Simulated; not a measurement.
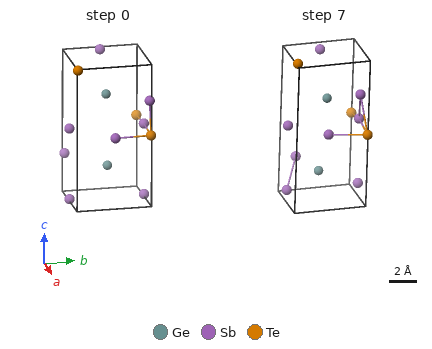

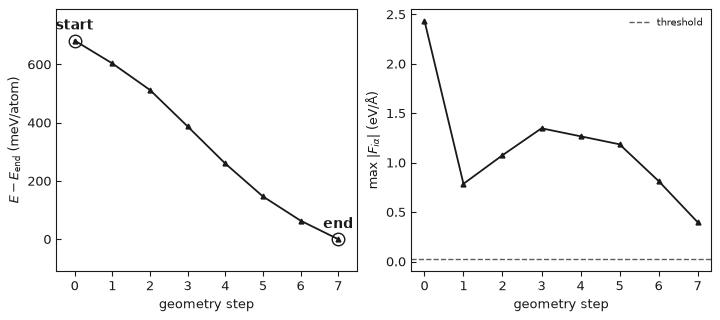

First and last geometry of a relaxation of solid GeSb₃Te (a generated structure, set up in P1) (coarse preliminary run), with the history of the run. A ball-and-stick model of the cell of the calculation, seen slightly off an axis.

All numbers below come from DFT PBE, scalar-relativistic, plane waves, PAW. Settings: plane-wave cutoff 420 eV; k-point mesh 4 × 4 × 2; occupations gaussian; smearing width 0.2 eV; no spin polarisation; cell and atoms relaxed; force threshold 0.025 eV/Å; at most 60 steps.

Did the run converge, and what did it change?

The run was cut off at its time limit before the relaxation converged, so the last structure is only a point on the way. The energy falls by 682 meV per atom in 7 geometry steps. The largest force component goes from 2.4 to 0.4 eV/Å. Pressure: 2.43 GPa at the start and 0.42 GPa at the end. The atom that moves furthest relative to the cell is a Sb atom (1.13 Å roughly along [1 2 0]). By element the largest moves are Sb 1.13 Å, Ge 0.71 Å, Te 0.49 Å. The drawn cell changes as follows: a 5.749 → 6.091 Å (+6.0 %), b 5.658 → 5.396 Å (−4.6 %), c 11.053 → 11.289 Å (+2.1 %), α 88.9° → 85.2°, β 89.4° → 90.1°, γ 89.4° → 88.3°; the volume changes by +2.8 %. Some distances before and after: Sb–Sb 3.852 → 3.036 Å, Sb–Sb 3.730 → 3.031 Å, Sb–Te 2.566 → 3.097 Å, Sb–Te 2.677 → 3.179 Å. Among the angles between lasting bonds that change: Sb–Te–Sb 173.1° → 114.8°, Te–Sb–Te 173.1° → 114.8°, Sb–Te–Sb 172.0° → 127.6°. The space group stays P1 (No. 1).

The PBE cell relaxation behind this (10 atoms in its input) was stopped at its time limit after 9.6 min of wall time on one thread of Intel Xeon at 2.7 GHz, with a peak memory of 0.85 GiB. Command: `dft run input.yaml --threads 1 --pin off --max-ram 2560MiB --backend cpu --events-out ev --progress --plain --runs-dir out`. The host was shared, and the program was a development build.
